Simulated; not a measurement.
```sh
dft run in.yaml --threads 2 --pin off --events-out ev --progress --plain --max-ram 4352MiB
```

```yaml
crystal:
  periodic: [false, false, false]
  atoms:
    - {symbol: F, position_ang: [-0.932396, -2.006723, 1.151419]}
    - {symbol: Al, position_ang: [-0.521637, -1.157851, -0.212548]}
    - {symbol: Al, position_ang: [0.540208, 1.195823, 0.143378]}
    - {symbol: H, position_ang: [-0.840382, -1.915340, -1.573274]}
    - {symbol: H, position_ang: [0.966684, 2.088962, -1.104693]}
    - {symbol: H, position_ang: [0.787523, 1.795127, 1.595718]}
basis:
  gaussian: {orbitals: def2-TZVPP}
correlation: {method: ccsd_t}
```

What structure does this define?

It has 6 atoms: 2 aluminium, 1 fluorine and 3 hydrogen (Al2FH3). SMILES: `[F][AlH][AlH2]`. The point group is Cs. All atoms lie on one plane. Coordination: 2 Al trigonal planar.

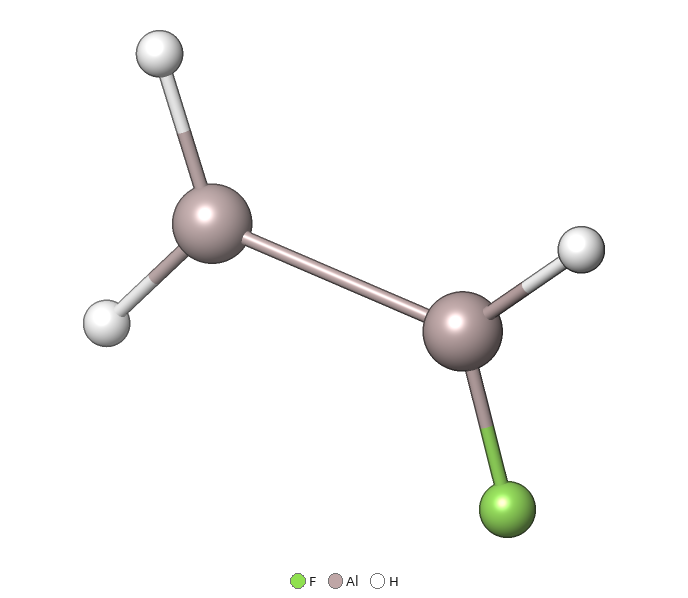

Run time: the CCSD(T)/def2-TZVPP run behind this (6 atoms in its input) took 11 s (wall time) on 2 threads of Intel Xeon Platinum 8259CL. The host was shared, and the program was a development build.
